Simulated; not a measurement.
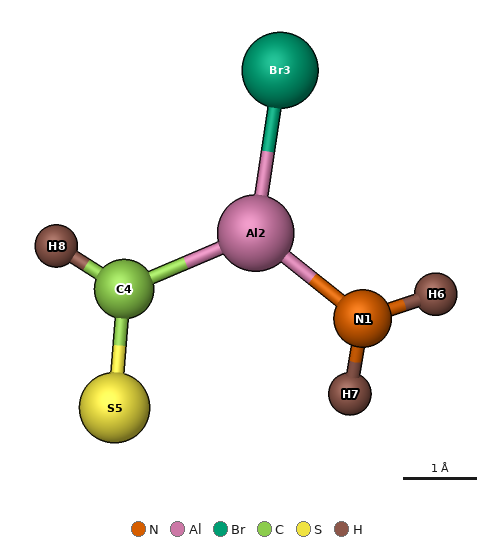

Figure 1. The structure (ball-and-stick view, seen on its broad side; atoms are numbered from 1 in the order of the input). Sticks mark near contacts. Bond lengths as drawn: Al–Br 2.26 Å, Al–C 1.97 Å, Al–N 1.88 Å, C–H 1.11 Å, C–S 1.64 Å and H–N 1.14 Å.

CH3AlBrNS: single-point calculation

CH3AlBrNS, computed with RKS r2SCAN-D4/def2-SVP.

Figures and captions count atoms from 1; the log counts them from 0 in places.

The input:
```yaml
crystal:
  periodic: [false, false, false]
  atoms:
    - { symbol: "N", position_ang: [-0.399526, 0.687085, 1.367041] }
    - { symbol: Al, position_ang: [0.252994, -0.730273, 0.309552] }
    - { symbol: Br, position_ang: [1.938749, -2.030518, 1.073068] }
    - { symbol: C, position_ang: [-0.565421, -1.038453, -1.452323] }
    - { symbol: S, position_ang: [-1.774726, -0.037157, -1.909589] }
    - { symbol: H, position_ang: [-0.330656, 0.597048, 2.501996] }
    - { symbol: H, position_ang: [-1.487365, 0.971993, 1.165637] }
    - { symbol: H, position_ang: [-0.264518, -1.840504, -2.153572] }
basis:
  gaussian: { orbitals: def2-SVP }
hamiltonian:
  xc: r2scan
  dispersion: d4
output:
  forces: true
```

Command:
```bash
dft run input.yaml --threads 1 --pin off --max-ram 2560MiB --backend cpu --events-out ev --progress --plain --runs-dir out
```

Output:
```
Engine: dft, aarch64-unknown-linux-gnu
Functional definition: r2SCAN
  parameter k0 = 0.174
  parameter k1 = 0.065
  parameter a1 = 4.9479
  exchange = r2scan_x(k0 = k0, k1 = k1, a1 = a1)
  correlation = r2scan_c
1247 factors; their error is unknown
mean field evaluation 1: about -90025.3334 eV, gradient 7.1e1 eV
mean field evaluation 2: about -89973.8502 eV, gradient 1.3e2 eV
mean field evaluation 4: about -90035.5979 eV, gradient 2.3e1 eV
mean field evaluation 8: about -90037.1252 eV, gradient 1.2e-1 eV
mean field evaluation 16: about -90037.0171 eV, gradient 1.6e-3 eV
mean field -90037.01712245 eV, -3308.7993499679 hartree, gradient 2.0e-5 eV, S^2 0.000000; 0 other end points of the search recorded, 0 dependent functions left out
the calculation of the forces begins
reference -90037.01713232 eV, -3308.7993503307 hartree; 40, 40 occupied and 71, 71 virtual orbitals, 1247 factors
Total energy: -90037.07035966 eV, -3308.8013063993 hartree
Atom 0 at    -0.399526     0.687085     1.367041 Å, force    -2.671162    -0.965649     1.971943 eV/Å
Atom 1 at     0.252994    -0.730273     0.309552 Å, force    -0.797433     1.399120     1.209995 eV/Å
Atom 2 at     1.938749    -2.030518     1.073068 Å, force     0.008495     0.061607    -0.028529 eV/Å
Atom 3 at    -0.565421    -1.038453    -1.452323 Å, force     0.038871     0.093737    -0.047737 eV/Å
Atom 4 at    -1.774726    -0.037157    -1.909589 Å, force    -0.010934    -0.030743     0.011424 eV/Å
Atom 5 at    -0.330656     0.597048     2.501996 Å, force    -0.093751     0.291873    -3.654928 eV/Å
Atom 6 at    -1.487365     0.971993     1.165637 Å, force     3.510721    -0.841637     0.520007 eV/Å
Atom 7 at    -0.264518    -1.840504    -2.153572 Å, force     0.015192    -0.008308     0.017825 eV/Å
Dipole moment:    -0.178124    -0.053408     0.125549 e Å
```

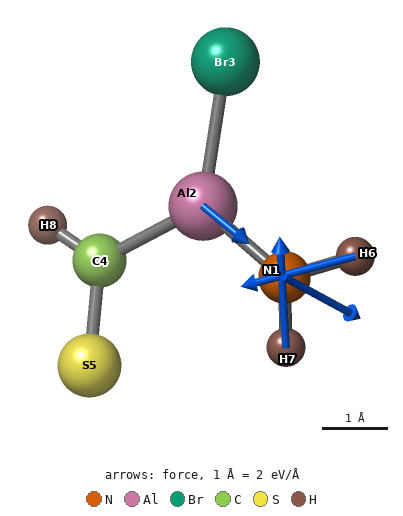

Figure 2. Forces on the atoms as blue arrows (ball-and-stick view, seen at a tilt; atoms are numbered from 1 in the order of the input); the smallest are left out. The largest act on H6 (3.67 eV/Å); H7 (3.65 eV/Å); N1 (3.46 eV/Å); Al2 (2.01 eV/Å). The geometry is not a stationary point of this energy.

Results in brief:

```tsv
quantity	value
outcome	converged
total energy	−90037.0704 eV
mean-field energy	−90037.0171 eV
largest force (length of the vector)	3.668 eV/Å
hardware	1 thread of Arm Neoverse V2, 112 GiB of memory available, shared host
wall time	8.9 s
peak memory	0.17 GiB
```
